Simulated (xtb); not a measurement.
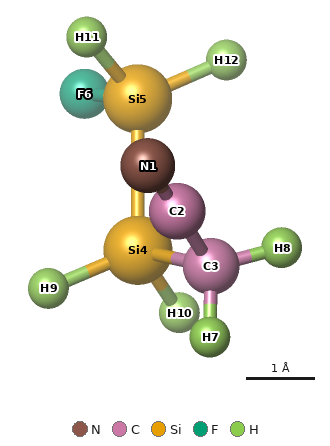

Figure 1. The input geometry (ball-and-stick view, seen at an oblique angle; atoms are numbered from 1 in the order of the input). Bond lengths as drawn: C–C 1.42 Å, C–H 1.09 Å, C–N 1.15 Å, C–Si 1.93 Å, F–Si 1.62 Å, H–Si 1.46 to 1.47 Å and Si–Si 2.31 Å.

C$_{2}$H$_{6}$FNSi$_{2}$ (charge +1): single-point calculation

- system: C$_{2}$H$_{6}$FNSi$_{2}$, charge +1, multiplicity 2
- method: GFN2-xTB (xtb 6.7.1)

The geometry is that of the parent species in another charge or spin state. The geometry comes from this level: GFN2-xTB.

**Input file (coord)**
```
$coord
     -4.057034119698      2.687644083488      2.580742276618  n
     -3.035391484941      0.793609383298      2.354296395104  c
     -1.717042951357     -1.523251537277      1.974253574180  c
     -0.035470159359     -1.492335617878     -1.258633188046  si
      2.686226788894      1.913971310805     -1.428519566650  si
      4.223027662485      1.608553774543     -4.049909852208  f
     -3.065041287837     -3.078458343322      2.058969996347  h
     -0.357252723861     -1.773337892610      3.503703413146  h
     -2.054642523522     -1.482414555724     -3.166141635504  h
      1.161387881673     -4.000682486661     -1.400929565230  h
      1.551389559273      4.414154562730     -1.632137556578  h
      4.699862255512      1.932547318610      0.464286811559  h
$end
```

**File xtb.inp**
```
$chrg 1
$spin 1
$scc
   broydamp=0.05
$end
```

Command:
```bash
xtb coord --gfn 2 -I xtb.inp -v --cma -P 1 > out.txt
```

**What the program printed**
```
* xtb version 6.7.1
$$$$$$$$$$$$$$$$$$$$$$$$$$$$$$$$$$$$$$$$$$$$$$$$$$$$$$$$$$$$$$$$$$$$$$$$
 CONSTRAINTS & SCANS: DEBUG SECTION
$$$$$$$$$$$$$$$$$$$$$$$$$$$$$$$$$$$$$$$$$$$$$$$$$$$$$$$$$$$$$$$$$$$$$$$$
   ID    Z sym.   atoms
    1    7 n      1
    2    6 c      2, 3
    3   14 si     4, 5
    4    9 f      6
    5    1 h      7-12
$$$$$$$$$$$$$$$$$$$$$$$$$$$$$$$$$$$$$$$$$$$$$$$$$$$$$$$$$$$$$$$$$$$$$$$$

           -------------------------------------------------
          |                Calculation Setup                |
           -------------------------------------------------

          program call               : xtb coord --gfn 2 -I xtb.inp -v --cma -P 1
          coordinate file            : coord
          xtbhome directory          : .
          path for xtb               : [file]
          xcontrol input file        : xtb.inp
          omp threads                :                     1

           -------------------------------------------------
          |                 G F N 2 - x T B                 |
           -------------------------------------------------

      * Hamiltonian:
        H0-scaling (s, p, d)           1.850000    2.230000    2.230000
        zeta-weighting                 0.500000
      * Dispersion:
        s8                             2.700000
        a1                             0.520000
        a2                             5.000000
        s9                             5.000000
      * Repulsion:
        kExp                           1.500000    1.000000
        rExp                           1.000000
      * Coulomb:
        alpha                          2.000000
        third order                    shell-resolved
        anisotropic                    true
        a3                             3.000000
        a5                             4.000000
        cn-shift                       1.200000
        cn-exp                         4.000000
        max-rad                        5.000000

          ...................................................
          :                      SETUP                      :
          :.................................................:
          :  # basis functions                  42          :
          :  # atomic orbitals                  40          :
          :  # shells                           20          :
          :  # electrons                        33          :
          :  max. iterations                   250          :
          :  Hamiltonian                  GFN2-xTB          :
          :  restarted?                      false          :
          :  GBSA solvation                  false          :
          :  PC potential                    false          :
          :  electronic temp.          300.0000000     K    :
          :  accuracy                    1.0000000          :
          :  -> integral cutoff          0.2500000E+02      :
          :  -> integral neglect         0.1000000E-07      :
          :  -> SCF convergence          0.1000000E-05 Eh   :
          :  -> wf. convergence          0.1000000E-03 e    :
          :  Broyden damping             0.0500000          :
          :  net charge                          1          :
          :  unpaired electrons                  1          :
          ...................................................

 iter      E             dE          RMSdq      gap      omega  full diag
   1    -18.0391989 -0.180392E+02  0.888E+00    4.44       0.0  T
   2    -18.0802555 -0.410566E-01  0.825E+00    4.38       1.0  T
   3    -17.9496046  0.130651E+00  0.400E+00    3.13       1.0  T
   4    -18.0690966 -0.119492E+00  0.351E+00    3.80       1.0  T
   5    -18.1583033 -0.892067E-01  0.366E+00    3.93       1.0  T
   6    -18.1882215 -0.299182E-01  0.333E+00    4.10       1.0  T
   7    -18.1842243  0.399728E-02  0.233E+00    4.08       1.0  T
   8    -18.1903369 -0.611260E-02  0.197E+00    4.11       1.0  T
   9    -18.1969254 -0.658852E-02  0.128E+00    4.16       1.0  T
  10    -18.1982161 -0.129073E-02  0.113E+00    4.15       1.0  T
  11    -18.1867168  0.114993E-01  0.114E+00    4.15       1.0  T
  12    -18.1852833  0.143347E-02  0.118E+00    4.14       1.0  T
  13    -18.0985759  0.867074E-01  0.288E+00    4.09       1.0  T
  14    -18.1325144 -0.339385E-01  0.236E+00    4.13       1.0  T
  15    -18.1970349 -0.645205E-01  0.760E-01    4.19       1.0  T
  16    -18.1974407 -0.405815E-03  0.735E-01    4.19       1.0  T
  17    -18.1982298 -0.789126E-03  0.696E-01    4.18       1.0  T
  18    -18.1987893 -0.559483E-03  0.660E-01    4.18       1.0  T
  19    -18.2011090 -0.231967E-02  0.427E-01    4.18       1.0  T
  20    -18.2011946 -0.856782E-04  0.424E-01    4.17       1.0  T
  21    -18.2022021 -0.100750E-02  0.294E-01    4.17       1.0  T
  22    -18.2031442 -0.942098E-03  0.402E-02    4.17       1.0  T
  23    -18.2030692  0.750130E-04  0.898E-02    4.17       1.0  T
  24    -18.2031285 -0.592738E-04  0.520E-02    4.17       1.0  T
  25    -18.2031569 -0.284417E-04  0.125E-02    4.17       2.3  T
  26    -18.2031575 -0.555014E-06  0.986E-03    4.17       2.9  T
  27    -18.2031549  0.260822E-05  0.175E-02    4.17       1.6  T
  28    -18.2031565 -0.164612E-05  0.131E-02    4.17       2.2  T
  29    -18.2031582 -0.170297E-05  0.550E-03    4.17       5.2  T
  30    -18.2031583 -0.233533E-07  0.531E-03    4.17       5.4  T
  31    -18.2031586 -0.287552E-06  0.144E-03    4.17      20.1  T
  32    -18.2031585  0.832077E-08  0.167E-03    4.17      17.3  T
  33    -18.2031586 -0.317873E-07  0.271E-04    4.17     106.4  T
  34    -18.2031586  0.538993E-09  0.344E-04    4.17      83.9  T

   *** convergence criteria satisfied after 34 iterations ***

         #    Occupation            Energy/Eh            Energy/eV
      -------------------------------------------------------------
         1        2.0000           -1.0636145             -28.9424
       ...           ...                  ...                  ...
        11        2.0000           -0.6712149             -18.2647
        12        2.0000           -0.6409062             -17.4399
        13        2.0000           -0.6340553             -17.2535
        14        2.0000           -0.6319505             -17.1962
        15        2.0000           -0.6153656             -16.7449
        16        1.8791           -0.5954720             -16.2036
        17        1.1209           -0.5917019             -16.1010 (HOMO)
        18                         -0.4383632             -11.9285 (LUMO)
        19                         -0.4354230             -11.8485
        20                         -0.4011997             -10.9172
        21                         -0.3961464             -10.7797
        22                         -0.3795737             -10.3287
       ...                                ...                  ...
        40                          0.9860061              26.8306
      -------------------------------------------------------------
                  HL-Gap            0.1533387 Eh            4.1726 eV
             Fermi-level           -0.5543097 Eh          -15.0835 eV

 SCC (total)                   0 d,  0 h,  0 min,  0.023 sec
 SCC setup                      ...        0 min,  0.000 sec (  0.547%)
 Dispersion                     ...        0 min,  0.000 sec (  0.350%)
 classical contributions        ...        0 min,  0.000 sec (  0.060%)
 integral evaluation            ...        0 min,  0.002 sec (  6.584%)
 iterations                     ...        0 min,  0.018 sec ( 77.572%)
 molecular gradient             ...        0 min,  0.003 sec ( 14.151%)
 printout                       ...        0 min,  0.000 sec (  0.657%)

         :::::::::::::::::::::::::::::::::::::::::::::::::::::
         ::                     SUMMARY                     ::
         :::::::::::::::::::::::::::::::::::::::::::::::::::::
         :: total energy             -17.976708428553 Eh    ::
         :: gradient norm              0.069599864718 Eh/a0 ::
         :: HOMO-LUMO gap              4.172557889738 eV    ::
         ::.................................................::
         :: HOMO orbital eigv.       -16.101027283922 eV    ::
         :: LUMO orbital eigv.       -11.928469394184 eV    ::
         ::.................................................::
         :: SCC energy               -18.203136430412 Eh    ::
         :: -> isotropic ES            0.139287611534 Eh    ::
         :: -> anisotropic ES         -0.005634850248 Eh    ::
         :: -> anisotropic XC          0.016415621452 Eh    ::
         :: -> dispersion             -0.006861482837 Eh    ::
         :: repulsion energy           0.226428001859 Eh    ::
         :: add. restraining           0.000000000000 Eh    ::
         :: total charge               1.000000000111 e     ::
         ::.................................................::
         :: atomisation energy         2.367955117409 Eh    ::
         :::::::::::::::::::::::::::::::::::::::::::::::::::::

           -------------------------------------------------
          |                Property Printout                |
           -------------------------------------------------

    * Orbital Energies and Occupations

         #    Occupation            Energy/Eh            Energy/eV
      -------------------------------------------------------------
         1        2.0000           -1.0636145             -28.9424
       ...           ...                  ...                  ...
         5        2.0000           -0.7929087             -21.5761
         6        2.0000           -0.7134691             -19.4145
         7        2.0000           -0.7079520             -19.2644
         8        2.0000           -0.7072850             -19.2462
         9        2.0000           -0.7019629             -19.1014
        10        2.0000           -0.6974586             -18.9788
        11        2.0000           -0.6712149             -18.2647
        12        2.0000           -0.6409062             -17.4399
        13        2.0000           -0.6340553             -17.2535
        14        2.0000           -0.6319505             -17.1962
        15        2.0000           -0.6153656             -16.7449
        16        1.8791           -0.5954720             -16.2036
        17        1.1209           -0.5917019             -16.1010 (HOMO)
        18                         -0.4383632             -11.9285 (LUMO)
        19                         -0.4354230             -11.8485
        20                         -0.4011997             -10.9172
        21                         -0.3961464             -10.7797
        22                         -0.3795737             -10.3287
        23                         -0.3713136             -10.1040
        24                         -0.3505668              -9.5394
        25                         -0.3252580              -8.8507
        26                         -0.3009756              -8.1900
        27                         -0.2779899              -7.5645
        28                         -0.2515885              -6.8461
       ...                                ...                  ...
        40                          0.9860061              26.8306
      -------------------------------------------------------------
                  HL-Gap            0.1533387 Eh            4.1726 eV
             Fermi-level           -0.5543097 Eh          -15.0835 eV

     #   Z          covCN         q      C6AA      α(0)
     1   7          0.911    -0.135    23.939     7.076
     2   6          1.932     0.111    28.356     8.600
     3   6          3.699    -0.163    23.837     6.983
     4  14          3.687     0.507    97.076    18.874
     5  14          3.487     0.550    99.837    19.365
     6   9          0.705    -0.212    11.372     3.982
     7   1          0.925     0.127     1.555     1.950
     8   1          0.924     0.116     1.649     2.008
     9   1          0.916     0.016     2.803     2.619
    10   1          0.916     0.012     2.860     2.645
    11   1          0.920     0.038     2.471     2.459
    12   1          0.919     0.033     2.546     2.495

 Mol. C6AA /au·bohr⁶  :       2192.971100
 Mol. C8AA /au·bohr⁸  :      82937.506995
 Mol. α(0) /au        :         79.055432

Wiberg/Mayer (AO) data.
largest (>0.10) Wiberg bond orders for each atom

 ---------------------------------------------------------------------------
     #   Z sym  total        # sym  WBO       # sym  WBO       # sym  WBO
 ---------------------------------------------------------------------------
     1   7      2.990 --     2      2.794
     2   6      3.937 --     1      2.794     3      1.098
     3   6      3.947 --     2      1.098     8      0.926     7      0.917
                             4      0.835
     4  14      3.284 --     9      0.876    10      0.873     3      0.835
                             5      0.534
     5  14      3.576 --     6      1.221    12      0.860    11      0.858
                             4      0.534
     6   9      1.290 --     5      1.221
     7   1      0.979 --     3      0.917
     8   1      0.986 --     3      0.926
     9   1      0.992 --     4      0.876
    10   1      0.991 --     4      0.873
    11   1      0.984 --     5      0.858
    12   1      0.984 --     5      0.860
 ---------------------------------------------------------------------------

Topologies differ in total number of bonds
Writing topology from bond orders to xtbtopo.mol

molecular dipole:
                 x           y           z       tot (Debye)
 q only:       -0.723      -0.046      -0.028
   full:       -0.727      -0.225      -0.188       1.992
molecular quadrupole (traceless):
                xx          xy          yy          xz          yz          zz
 q only:       -2.110      -7.502       1.232       1.392      -2.527       0.878
  q+dip:       -3.863      -9.714       0.680       1.134      -1.798       3.183
   full:       -1.382     -11.011      -1.175       0.874      -2.954       2.557

           -------------------------------------------------
          | TOTAL ENERGY              -17.976708428553 Eh   |
          | GRADIENT NORM               0.069599864718 Eh/α |
          | HOMO-LUMO GAP               4.172557889738 eV   |
           -------------------------------------------------

------------------------------------------------------------------------
 unit  open   action     filename
   10 false : read       xtb.inp
   10 false : read       coord
   10 false : read       xtb.inp
   10 false : read       [file]
   10 false : written    charges
   10 false : written    wbo
   10 false : written    xtbtopo.mol
   10 false : written    xtbrestart

------------------------------------------------------------------------
------------------------------------------------------------------------
 total:
 *  cpu-time:     0 d,  0 h,  0 min,  0.034 sec
 * ratio c/w:     0.986 speedup
 SCF:
 *  cpu-time:     0 d,  0 h,  0 min,  0.023 sec
 * ratio c/w:     0.977 speedup
```

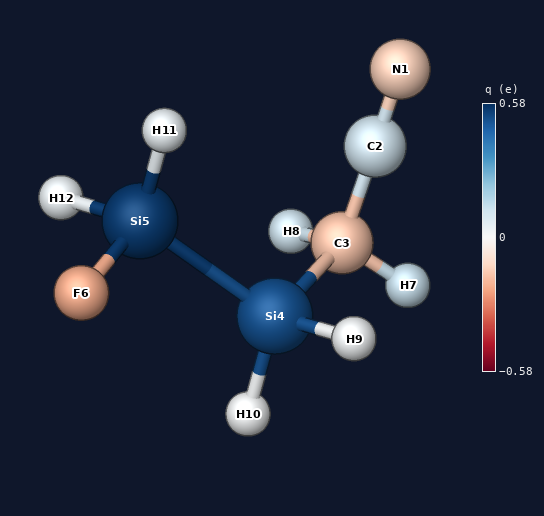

Figure 2. Mulliken charges, as the colour of each atom (ball-and-stick view, seen at a tilt; atoms are numbered from 1 in the order of the input). By element: N −0.14, C −0.16 to +0.11, Si +0.51 to +0.55, F −0.21 and H +0.01 to +0.13 e.

**Results in brief**

```tsv
quantity	value
outcome	converged
electrons treated	33
total energy	−17.976708 hartree
dispersion energy	−0.006861 hartree
basis functions	42
hardware	1 thread of Arm Neoverse N1, 98 GiB of memory available, shared host
peak memory	0.072 GiB
```

**Notes**

Settings chosen away from the usual ones: method = gfn2-xtb; task = energy; x = {"broyden_damping": 0.05}; partner = cation.
